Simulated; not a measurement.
# Co(0001) / 2 layers graphene / Ni(111): current against voltage, part 2 of 3

How does Co(0001) / 2 layers graphene / Ni(111) conduct as the bias rises, and where does the voltage fall?

unnamed code; plane-wave DFT, PBE+D3(BJ), PAW files, collinear spin; relaxation of a short slab with its lowest layers held; PAW set soft_1 (the session's first sound run).

So far. Step 2 (Relaxation of a short slab): The largest force component on a free atom ends at 0.023 eV/Å, under the tolerance of 0.03, after 5 steps.

## 3. The bias sweep

This step: plane-wave DFT, PBE, PAW files, collinear spin; density and current solved under bias between two reservoirs (Landauer), middle relaxed in a short slab, bulk layers laid on; PAW set soft_1.

System of this step: Co(0001) / 2 layers graphene / Ni(111). The cell holds 30 atoms: 13 Co, 4 C and 13 Ni. Its edges and angles: a = 2.505 Å, b = 2.505 Å, c = 69.939 Å, α = 90.0°, β = 90.0°, γ = 120.0°. It derives from C and Co and Ni. Regions: left lead, 13 atoms (13 Co); barrier, 4 atoms (4 C); right lead, 13 atoms (13 Ni). Vacuum lies along c.

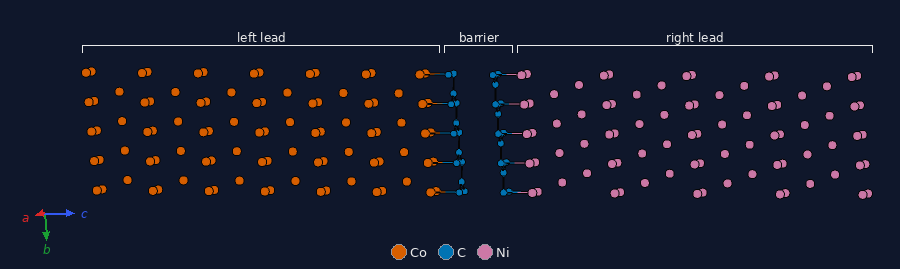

The cell of this step (cobalt orange, carbon blue, nickel pink). 1×4×1 cells are drawn. Some periodic images of atoms are drawn too.

Contents of input.yaml:

```yaml
crystal:
  lattice:
    - [2.5054, 0.0, 0.0]
    - [-1.2527, 2.1697400466, 0.0]
    - [0.0, 0.0, 69.9390459794]
  atoms:
    - { symbol: Co, position: [0.0, 0.0, 0.1000871531], spin: 2.0 }
    - { symbol: Co, position: [0.3333333333, 0.6666666667, 0.1293218956], spin: 2.0 }
    - { symbol: Co, position: [0.0, 0.0, 0.1585566381], spin: 2.0 }
    - { symbol: Co, position: [0.3333333333, 0.6666666667, 0.1877913806], spin: 2.0 }
    - { symbol: Co, position: [0.0, 0.0, 0.2170261231], spin: 2.0 }
    - { symbol: Co, position: [0.3333333333, 0.6666666667, 0.2462608656], spin: 2.0 }
    - { symbol: Co, position: [0.0, 0.0, 0.2754956081], spin: 2.0 }
    - { symbol: Co, position: [0.3333333333, 0.6666666667, 0.3047303506], spin: 2.0 }
    - { symbol: Co, position: [0.0, 0.0, 0.3339650931], spin: 2.0 }
    - { symbol: Co, position: [0.3333333333, 0.6666666667, 0.3631998356], spin: 2.0 }
    - { symbol: Co, position: [0.0, 0.0, 0.3924345781], spin: 2.0 }
    - { symbol: Co, position: [0.3333333333, 0.6666666667, 0.4210591797], spin: 2.0 }
    - { symbol: Co, position: [0.0, 0.0, 0.4486258138], spin: 2.0 }
    - { symbol: C, position: [0.0, 0.0, 0.4786244833] }
    - { symbol: C, position: [0.3333333333, 0.6666666667, 0.4783216523] }
    - { symbol: C, position: [0.0, 0.0, 0.5248885099] }
    - { symbol: C, position: [0.6666666667, 0.3333333333, 0.5248929051] }
    - { symbol: Ni, position: [0.0, 0.0, 0.5549527664], spin: 1.0 }
    - { symbol: Ni, position: [0.3333333333, 0.6666666667, 0.5833675166], spin: 1.0 }
    - { symbol: Ni, position: [0.6666666667, 0.3333333333, 0.6121443648], spin: 1.0 }
    - { symbol: Ni, position: [0.0, 0.0, 0.640921213], spin: 1.0 }
    - { symbol: Ni, position: [0.3333333333, 0.6666666667, 0.6696980612], spin: 1.0 }
    - { symbol: Ni, position: [0.6666666667, 0.3333333333, 0.6984749094], spin: 1.0 }
    - { symbol: Ni, position: [0.0, 0.0, 0.7272517576], spin: 1.0 }
    - { symbol: Ni, position: [0.3333333333, 0.6666666667, 0.7560286059], spin: 1.0 }
    - { symbol: Ni, position: [0.6666666667, 0.3333333333, 0.7848054541], spin: 1.0 }
    - { symbol: Ni, position: [0.0, 0.0, 0.8135823023], spin: 1.0 }
    - { symbol: Ni, position: [0.3333333333, 0.6666666667, 0.8423591505], spin: 1.0 }
    - { symbol: Ni, position: [0.6666666667, 0.3333333333, 0.8711359987], spin: 1.0 }
    - { symbol: Ni, position: [0.0, 0.0, 0.8999128469], spin: 1.0 }
magnetization:
  spin_polarized: true
kpoints:
  mp_grid: { grid: [9, 9, 1] }
hamiltonian:
  xc: pbe
  pseudopotentials: { kind: paw, paw: { folder: soft_1 } }
scf:
  occupations: { method: fermi_dirac, width: 0.1 }
  max_iter: 80
output:
  current_voltage:
    leads: [[4, 6], [24, 25]]
    bias: [0.5, -0.5, 1.0, -1.0]
    kmesh: [26, 26]
    de: 0.036
    electrode_ends: [12, 17]
  write_potential: true
  write_density: true
  volumetric_format: npy
  elf: true
```

Command:

```sh
$ dft run input.yaml --threads 8 --pin off --max-ram 15360MiB --backend cpu --events-out ev --progress --plain --runs-dir out
```

Numbers of over 12 decimals in the logs are rounded to 6 here.

What it wrote:

```text
[...]
Crystal: 30 atoms, lattice volume = 380.193 Å³
Basis set: ecut = 420 eV, 7391 PW (Γ)
Bands: 306, of which v1, the nominal top of the filled ones, is band 236 counted from 1 (235 counted from 0)
Symmetry: 6 space group operations
[...]
k-points: 12 of 81 (time reversal used)
[...]
Starting moments: Σ|m| = 39 μB on 26 of 30 sites
[...]
SCF iter   1: F=—  HF=-143545.069288 eV  |F-HF|=—  |Δ(HF+E_count)|=         —  Δρ=5.02e-2 (↑3.62e-2 ↓5.02e-2)  dr2=9.69e1  dr2_m=7.20e-1  M=34.157 μB ∫|m|=35.827 μB  β_m=0.30  ethr=3.10e-3  ⟨swp⟩=6.5  Hψ=28827  notcnv=0  defer=386
[...]
SCF iter  31: F=-143557.868665 eV  HF=-143557.868665 eV  |F-HF|=7.52e-8  |Δ(HF+E_count)|=   1.48e-9  Δρ=1.02e-6 (↑5.46e-7 ↓1.02e-6)  dr2=7.62e-8  dr2_m=3.40e-10  M=28.136 μB ∫|m|=31.660 μB  ethr=2.12e-11  ⟨swp⟩=11.5  Hψ=35085  notcnv=0
SCF 1 converged in 31 iterations: F = -143557.868665 eV  dr2 = 7.62e-8
[...]
bias +0 V, iteration  1: dr2 2.10e-1 eV, mean Fermi level 13.5644 eV
bias +0 V, iteration  2: dr2 1.12e-1 eV, mean Fermi level 13.5662 eV
bias +0 V, iteration  3: dr2 4.23e-2 eV, mean Fermi level 13.5641 eV
bias +0 V, iteration  4: dr2 3.70e-2 eV, mean Fermi level 13.5672 eV
bias +0 V, iteration  5: dr2 3.01e-2 eV, mean Fermi level 13.5604 eV
bias +0 V, iteration  6: dr2 1.41e-2 eV, mean Fermi level 13.5669 eV
bias +0 V, iteration  7: dr2 7.16e-3 eV, mean Fermi level 13.5648 eV
bias +0 V, iteration  8: dr2 2.05e-3 eV, mean Fermi level 13.5646 eV
bias +0 V, iteration  9: dr2 4.19e-3 eV, mean Fermi level 13.5655 eV
bias +0 V, iteration 10: dr2 9.02e-4 eV, mean Fermi level 13.5653 eV
bias +0 V, iteration 11: dr2 9.04e-4 eV, mean Fermi level 13.5654 eV
bias +0 V, iteration 12: dr2 3.55e-4 eV, mean Fermi level 13.5652 eV
bias +0 V, iteration 13: dr2 3.66e-5 eV, mean Fermi level 13.5655 eV
bias +0 V, iteration 14: dr2 3.01e-5 eV, mean Fermi level 13.5654 eV
bias +0 V, iteration 15: dr2 3.00e-5 eV, mean Fermi level 13.5653 eV
bias +0 V, iteration 16: dr2 1.14e-5 eV, mean Fermi level 13.5656 eV
bias +0 V, iteration 17: dr2 3.14e-6 eV, mean Fermi level 13.5653 eV
bias +0 V, iteration 18: dr2 1.44e-6 eV, mean Fermi level 13.5654 eV
bias +0 V, iteration 19: dr2 4.78e-7 eV, mean Fermi level 13.5654 eV
bias +0 V, iteration 20: dr2 3.23e-7 eV, mean Fermi level 13.5654 eV
bias +0 V, iteration 21: dr2 3.50e-7 eV, mean Fermi level 13.5654 eV
bias +0 V, iteration 22: dr2 1.33e-7 eV, mean Fermi level 13.5654 eV
bias +0 V, iteration 23: dr2 2.53e-8 eV, mean Fermi level 13.5654 eV
bias +0.5 V, iteration  1: dr2 2.27e3 eV, mean Fermi level 13.6261 eV
bias +0.5 V, iteration  2: dr2 7.66e2 eV, mean Fermi level 13.6147 eV
bias +0.5 V, iteration  3: dr2 5.91e0 eV, mean Fermi level 13.5763 eV
bias +0.5 V, iteration  4: dr2 4.84e0 eV, mean Fermi level 13.5714 eV
bias +0.5 V, iteration  5: dr2 2.26e-1 eV, mean Fermi level 13.5548 eV
bias +0.5 V, iteration  6: dr2 5.04e-1 eV, mean Fermi level 13.5711 eV
bias +0.5 V, iteration  7: dr2 3.26e-1 eV, mean Fermi level 13.5585 eV
bias +0.5 V, iteration  8: dr2 9.27e-1 eV, mean Fermi level 13.5666 eV
bias +0.5 V, iteration  9: dr2 3.65e-2 eV, mean Fermi level 13.5617 eV
bias +0.5 V, iteration 10: dr2 5.53e-2 eV, mean Fermi level 13.5652 eV
bias +0.5 V, iteration 11: dr2 3.38e-3 eV, mean Fermi level 13.5648 eV
bias +0.5 V, iteration 12: dr2 2.18e-3 eV, mean Fermi level 13.5654 eV
bias +0.5 V, iteration 13: dr2 9.63e-4 eV, mean Fermi level 13.5658 eV
bias +0.5 V, iteration 14: dr2 6.36e-4 eV, mean Fermi level 13.5656 eV
bias +0.5 V, iteration 15: dr2 1.97e-4 eV, mean Fermi level 13.5653 eV
bias +0.5 V, iteration 16: dr2 1.63e-4 eV, mean Fermi level 13.5659 eV
bias +0.5 V, iteration 17: dr2 3.32e-5 eV, mean Fermi level 13.5657 eV
[...]
bias -1 V, iteration 11: dr2 1.12e-4 eV, mean Fermi level 13.5597 eV
bias -1 V, iteration 12: dr2 3.73e-5 eV, mean Fermi level 13.5596 eV
bias -1 V, iteration 13: dr2 8.51e-6 eV, mean Fermi level 13.5597 eV
bias -1 V, iteration 14: dr2 2.52e-6 eV, mean Fermi level 13.5597 eV
bias -1 V, iteration 15: dr2 4.03e-6 eV, mean Fermi level 13.5597 eV
bias -1 V, iteration 16: dr2 1.26e-6 eV, mean Fermi level 13.5597 eV
bias -1 V, iteration 17: dr2 5.15e-7 eV, mean Fermi level 13.5597 eV
bias -1 V, iteration 18: dr2 3.88e-7 eV, mean Fermi level 13.5597 eV
bias -1 V, iteration 19: dr2 3.37e-7 eV, mean Fermi level 13.5597 eV
bias -1 V, iteration 20: dr2 2.17e-7 eV, mean Fermi level 13.5597 eV
bias -1 V, iteration 21: dr2 3.07e-7 eV, mean Fermi level 13.5597 eV
bias -1 V, iteration 22: dr2 9.57e-8 eV, mean Fermi level 13.5597 eV
transmission: 546 of 5460 steps passed
transmission: 1092 of 5460 steps passed
[...]
transmission: 5460 of 5460 steps passed
[...]
SCF converged after 31 iterations
Magnetization: 28.1365 μB (249.5682 up, 221.4318 down)
Absolute magnetization: 31.6995 μB (∫|ρ↑−ρ↓|, with the PAW one-centre terms)
[...]
Per-site moments (μB) at R_I (Å): [(1.770612, 1.033141), (1.689093, 1.033141), (1.650293, 1.033141), (1.658937, 1.033141), (1.654830, 1.033141), (1.652462, 1.033141), (1.656498, 1.033141), (1.659910, 1.033141), (1.653901, 1.033141), (1.661104, 1.033141), (1.642623, 1.018821), (1.621595, 0.994242), (1.520374, 0.865457), (-0.030891, 0.596742), (0.031475, 0.596742), (-0.011331, 0.596679), (0.019659, 0.596679), (0.525958, 0.867349), (0.595261, 1.013920), (0.609430, 1.022385), (0.625059, 1.022385), (0.624924, 1.022385), (0.630656, 1.022385), (0.628772, 1.022385), (0.624244, 1.022385), (0.622389, 1.022385), (0.621080, 1.022385), (0.633625, 1.022385), (0.676252, 1.022385), (0.680471, 1.022385)]
Free energy (F): -143557.868665 eV
[...]
Internal energy: -143556.727769 eV  (E = F + TS)
E sigma→0 (E₀):  -143557.298217 eV
Entropy (-TS):   -1.140896 eV (-38.030 meV/atom)
Fermi energy:    13.561421 eV
[...]
--- Band table (eV; the first three rows and the last of 24) ---
  k-point 0 ↑: bands = [... 232 lower, 12.3303, 12.3337, 12.3337, 12.3520, 12.3869, 12.3869, 12.4172, 12.4172, ... 66 higher]
  k-point 1 ↑: bands = [... 232 lower, 12.2525, 12.3071, 12.3083, 12.3666, 12.3671, 12.3759, 12.3803, 12.4291, ... 66 higher]
  k-point 2 ↑: bands = [... 232 lower, 12.3104, 12.3409, 12.3496, 12.3647, 12.4325, 12.4789, 12.4840, 12.5134, ... 66 higher]
  k-point 11 ↓: bands = [... 232 lower, 14.4243, 14.4428, 14.4666, 14.4859, 14.5167, 14.5187, 14.5297, 14.5611, ... 66 higher]
--- Current–voltage curve ---
  leads      : [4, 6] from 7.00 to 27.45 and [24, 25] from 40.80 to 62.94 Å, reservoirs outside 20.01 and 48.85
  electrodes : end at 31.38 and 38.81 Å
  density    : 327 bands, filled at a thermal energy of 1.000e-1 eV; current at 300 K
  bias (V)   current (A)   every other point   every other energy   edges, levels   drop (V)   electrons moved   misfit (meV)   iterations
        +0      0.0000e0            0.0000e0             0.0000e0        0.0000e0     +0.000            0.00e0           25.9   23
      +0.5     7.6242e-7           8.0354e-7            7.7652e-7       4.7923e-5     +0.495           7.29e-3           25.8   27
      -0.5    -6.5398e-7          -6.2993e-7           -6.5302e-7       1.5117e-8     -0.494          -7.11e-3           26.1   17
        +1     1.4985e-6           1.4649e-6            1.4980e-6       7.5070e-8     +0.990           1.40e-2           25.6   21
        -1    -1.9537e-6          -2.0523e-6           -1.9424e-6       1.6668e-7     -0.986          -1.27e-2           26.1   22
  At 0 V the conductance is 1.1843e-6 S, 2.1786e13 S/m².
```

Elapsed: 41 min, on 8 threads of Arm Neoverse V1, shared host; peak memory 7.2 GiB.

In the SCF lines HF is the Harris–Foulkes energy and dr2 the Hartree energy of the density residual, in eV; the loop may stop once dr2 is under the threshold and the program's other checks hold. Hψ counts applications of the Hamiltonian.

This step gave:

```
free energy                 : -143557.8687 eV
energy at zero smearing     : -143557.2982 eV
Fermi energy                : 13.56 eV
magnetization               : 28.14 μB
absolute magnetization      : 31.70 μB
conductance at 0 V          : 2.18e13 S/m²
conductance at 0 V per cell : 0.01529 G₀
current at 0.5 V            : 7.62e-7 A
voltage drop at 0.5 V       : 0.4954 V
current at -0.5 V           : -6.54e-7 A
voltage drop at -0.5 V      : -0.4944 V
current at 1 V              : 1.50e-6 A
voltage drop at 1 V         : 0.9897 V
current at -1 V             : -1.95e-6 A
voltage drop at -1 V        : -0.9860 V
cell area                   : 5.436 Å²
```

Cell area 5.436 Å². Table of current through one cell by bias:

```tsv
bias (V)	I (μA)	current ampere up (μA)	current_ampere down (μA)
-1.000	-1.95	-0.901	-1.05
-0.500	-0.654	-0.348	-0.306
0.000	0	0	0
0.500	0.762	0.289	0.473
1.000	1.50	0.728	0.771
```

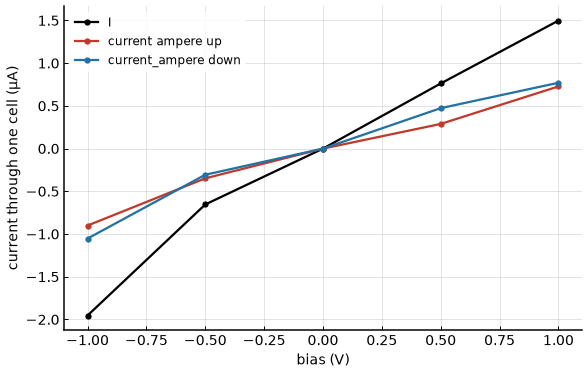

Current through one cell against bias.

Curves for up to five of the biases; the window between the two Fermi levels is ±V/2. Table of transmission per spin, zone mean, spin up by energy, zero at the mean Fermi level; read off at these points:

```tsv
energy (eV)	0 V	0.5 V	-0.5 V	1 V	-1 V
-0.792	-	-	-	0.0123	0.0103
-0.648	-	-	-	0.0158	0.0147
-0.504	-	0.0189	0.0193	0.0191	0.0155
-0.360	-	0.0147	0.0266	0.0207	0.0178
-0.252	0.0172	0.0147	0.0243	0.0269	0.0186
-0.216	0.0164	0.0148	0.0173	0.0241	0.0197
-0.108	0.0170	0.0142	0.0164	0.0320	0.0332
-0.072	0.0164	0.0142	0.0164	0.0139	0.0333
0.000	0.0163	0.0153	0.0162	0.0133	0.0349
0.072	0.0159	0.0148	0.0187	0.0129	0.0308
0.216	0.0157	0.0155	0.0205	0.0140	0.0221
0.360	-	0.0150	0.0208	0.0141	0.0209
0.504	-	0.0149	0.0218	0.0145	0.0246
0.648	-	-	-	0.0141	0.0252
0.792	-	-	-	0.0154	0.0245
```

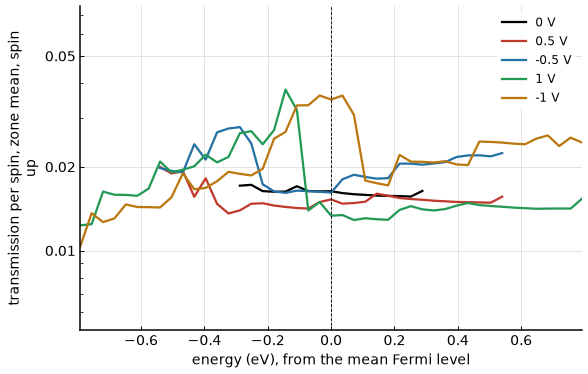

Transmission per spin, zone mean, spin up, plotted against energy.

Curves for up to five of the biases; the window between the two Fermi levels is ±V/2. Transmission per spin, zone mean, spin down against energy, zero at the mean Fermi level; read off at these points:

```tsv
energy (eV)	0 V	0.5 V	-0.5 V	1 V	-1 V
-0.70	-	-	-	0.0160	0.0165
-0.60	-	-	-	0.0154	0.0227
-0.50	-	0.0189	0.0151	0.0186	0.0124
-0.47	-	0.0233	0.0148	0.0266	0.0133
-0.40	-	0.0141	0.0130	0.0338	0.0136
-0.30	-	0.0192	0.0112	0.0405	0.0172
-0.25	0.0124	0.0179	0.0115	0.0480	0.0163
-0.22	0.0136	0.0246	0.0103	0.0430	0.0132
-0.20	0.0130	0.0272	0.0107	0.0391	0.0123
-0.14	0.0134	0.0314	0.0111	0.0238	0.0143
-0.10	0.0120	0.0300	0.0129	0.0142	0.0152
-0.07	0.0138	0.0337	0.0144	0.0116	0.0155
0.00	0.0181	0.0319	0.0162	0.0121	0.0167
0.04	0.0158	0.0343	0.0130	0.00959	0.0224
0.10	0.0168	0.0264	0.0178	0.00832	0.0207
0.20	0.0241	0.00984	0.0183	0.00866	0.0213
0.22	0.0252	0.00918	0.0190	0.00918	0.0211
0.25	0.0249	0.00922	0.0310	0.0111	0.0256
0.30	-	0.00987	0.0260	0.0113	0.0285
0.40	-	0.0110	0.0260	0.0103	0.0565
0.50	-	0.0147	0.0328	0.00868	0.105
0.60	-	-	-	0.0103	0.0694
0.70	-	-	-	0.0132	0.0624
```

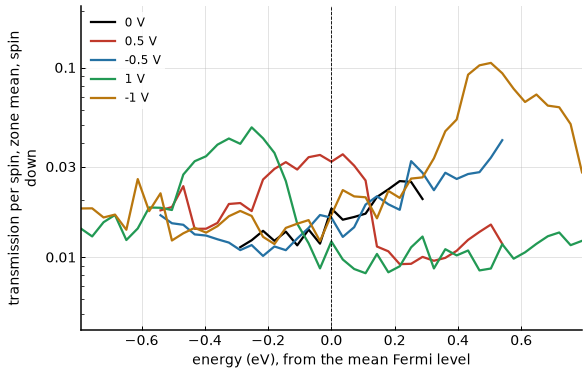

Transmission per spin, zone mean, spin down, plotted against energy.

Open channels of the leads at 0 V, zone mean against energy, zero at the Fermi level:

```tsv
energy (eV)	channels left up	channels_left down	channels right up	channels_right down
-0.288	0.525	1.26	0.565	1.54
-0.252	0.541	1.26	0.574	1.53
-0.216	0.533	1.22	0.592	1.56
-0.180	0.541	1.27	0.581	1.62
-0.144	0.577	1.31	0.581	1.60
-0.108	0.595	1.34	0.599	1.60
-0.072	0.612	1.29	0.599	1.66
-0.036	0.595	1.28	0.652	1.73
0.000	0.595	1.29	0.652	1.80
0.036	0.595	1.27	0.652	1.81
0.072	0.595	1.31	0.652	1.80
0.108	0.586	1.29	0.652	1.97
0.144	0.586	1.28	0.670	1.96
0.180	0.577	1.28	0.670	1.61
0.216	0.577	1.21	0.670	1.43
0.252	0.577	1.21	0.661	1.27
0.288	0.612	1.21	0.679	1.12
```

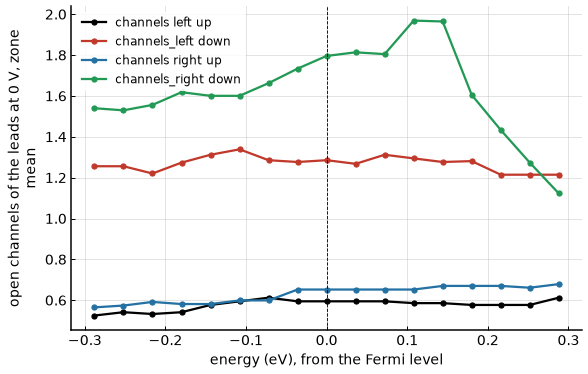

Open channels of the leads at 0 V, zone mean, plotted against energy.

The Hartree potential energy less that at 0 V, planar mean by z:

```tsv
z (Å)	0.5 V (eV)	-0.5 V (eV)	1 V (eV)	-1 V (eV)
0	0.0028	-0.0032	0.0021	-0.0119
10	0.250	-0.253	0.500	-0.505
20	0.247	-0.248	0.493	-0.494
30	0.240	-0.236	0.477	-0.466
40	-0.247	0.247	-0.494	0.487
50	-0.247	0.246	-0.495	0.489
60	-0.249	0.248	-0.499	0.495
```

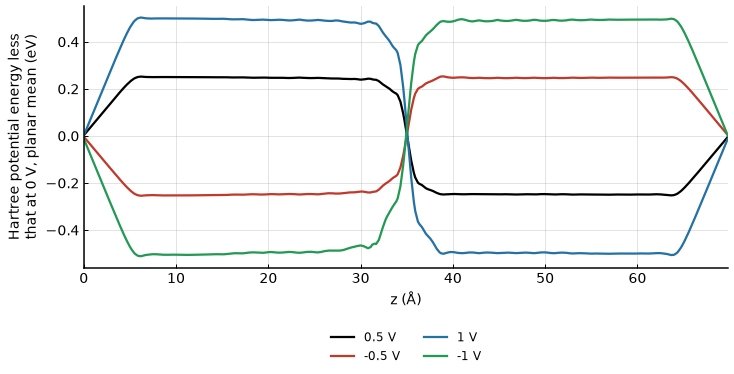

Hartree potential energy less that at 0 V, planar mean, plotted against z.

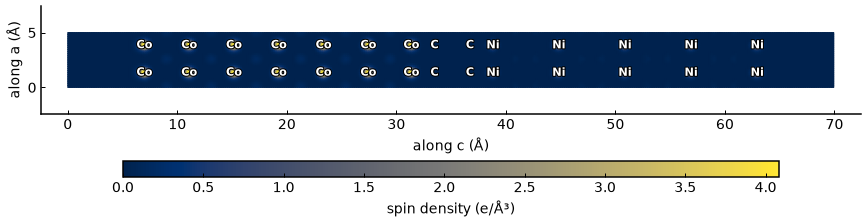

Spin density in the ca plane at fractional y = 1.000, with atoms of Co and C and Ni within 0.2 Å of it. The map starts off the cell's origin, so that atoms lie inside it.

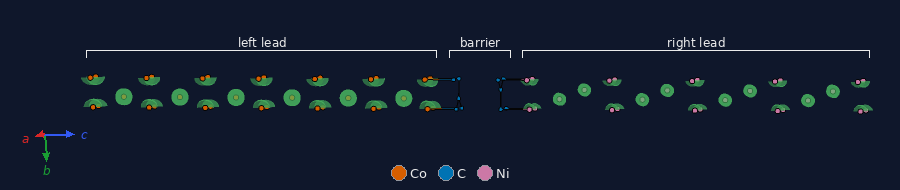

Surface of spin density = 0.37 e/Å³, which holds about 70 % of the integral of its size.

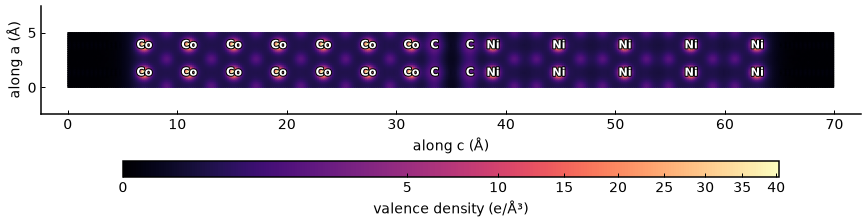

Valence density in the ca plane at fractional y = 1.000, with atoms of Co and C and Ni within 0.2 Å of it. It is the smooth field of the valence electrons, not physical close to the nuclei. The map starts off the cell's origin, so that atoms lie inside it. The colour scale is stretched toward low values.

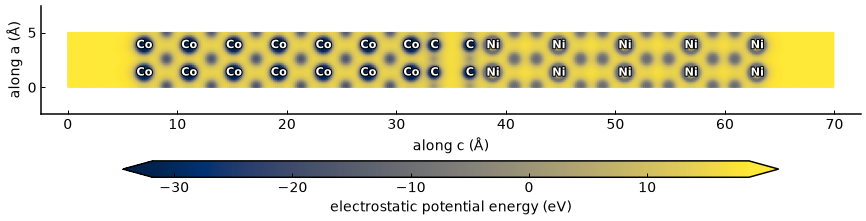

Electrostatic potential energy in the ca plane at fractional y = 1.000, with atoms of Co and C and Ni within 0.2 Å of it. With pseudopotentials it is smooth inside the atoms' cores, unlike the true potential. The map starts off the cell's origin, so that atoms lie inside it.

The biased cycles converged, and the potential of a lead differs from one period to the next by at most 26 meV, within some hundredths of an eV as wanted.

By hand: at 1 V the transmission averages 0.0193 per spin between −V/2 and V/2, so I ≈ G0 T V = 7.748×10⁻⁵ S × 0.0193 × 1 V = 1.5e-6 A, against 1.5e-6 A from the program's sum.

## 4. Differences of the sweep

This step: plane-wave DFT, PBE, PAW files, collinear spin; density and current solved under bias between two reservoirs (Landauer), differences of the sweep; PAW set soft_1.

The dI/dV by differences by bias:

```tsv
bias (V)	dI/dV by differences (G0 a cell)
-0.750	0.0335
-0.250	0.0169
0.250	0.0197
0.750	0.0190
```

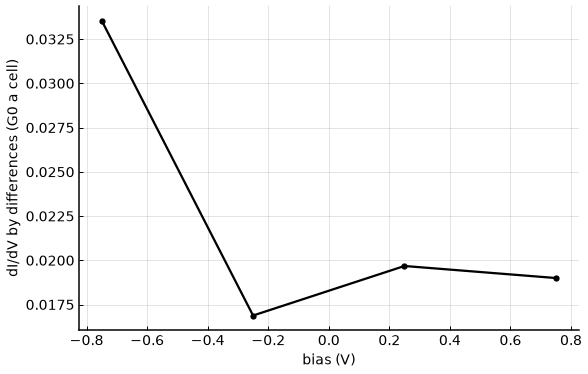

dI/dV by differences against bias.

Rectification, by row:

```tsv
|V| (V)	I(+V) / |I(-V)|
0.5	1.166
1	0.767
```

(Continued in part 3 of 3.)

[Logs are printed without paths, hosts, clocks, repeated set-up lines and the standing remarks that a program may print on its own settings, such as how far it seeks lower states.]

[Hosts, paths, dates, database ids (printed as entryN), source tags and the programs' standing remarks are cut or masked in the printed files.]
